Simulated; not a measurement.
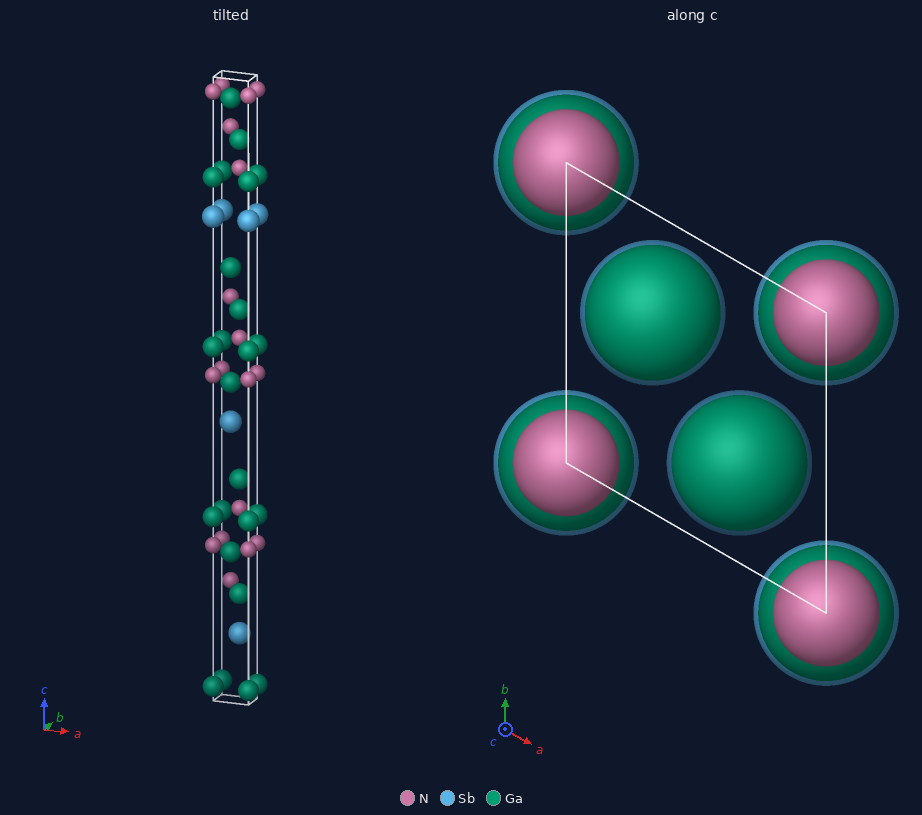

Drawn in the spheres-only manner and seen slightly off an axis and along the c axis. The parallelepiped is the conventional unit cell.

Ga4SbN3, space group R3m (No. 160), a = 3.165 Å, b = 3.165 Å, c = 42.781 Å, α = 90.00°, β = 90.00°, γ = 120.00°. The initial geometry was a structure type filled with these elements by a generator (whether the compound takes this form wasn't checked). Earlier steps of the study, as a rule a relaxation of our own, may have changed the cell and positions, so they can lie some per cent off the listed ones. An electronic-structure calculation with the program was run on it.

This one geometry was computed with an electronic-structure code (DFT, plane waves, PAW) at three levels of theory: PBE with spin-orbit coupling, PBE and r2SCAN. It was relaxed beforehand with r2SCAN.

Question: Which level gives the highest pressure at this volume, and what does that say about its equilibrium volume?

Answer: Highest: PBE with spin-orbit coupling (4.0 GPa) and PBE (4.0 GPa), which points to the largest equilibrium volume. Lowest, with the smallest volume: r2SCAN (0.0 GPa). Levels within 0.5 GPa of each other can't be told apart.

Question: How does the band gap change with the level of theory?

Answer: All levels give a metal, though semilocal functionals underestimate gaps and can close a small one.

Question: Collect the results in a table.

Answer:
| level | cutoff (eV) | k-mesh of the run's cell | gap (eV) | pressure (GPa) |
| --- | --- | --- | --- | --- |
| PBE with spin-orbit coupling | 420 | 10×10×10 | metal | 4.0 |
| PBE | 420 | 10×10×10 | metal | 4.0 |
| r2SCAN | 500 | 10×10×10 | metal | 0.0 |

Gaps are taken on the k-mesh, the band path or extra points of each run.

Cost: 3 timed runs behind this (inputs of 8 atoms) needed 10 to 46 s of wall time each, on 4 threads of AMD EPYC 9R45 (Zen 5). Of these: PBE band structure, 10 s; r2SCAN single point, 14 s. Launch command: `dft run input.yaml --threads 4 --pin off --max-ram 6451MiB --backend cpu --events-out ev --progress --plain --runs-dir out`. Each time covers all that its run computed. The hosts were shared, so the times are rough. The program was a development build.
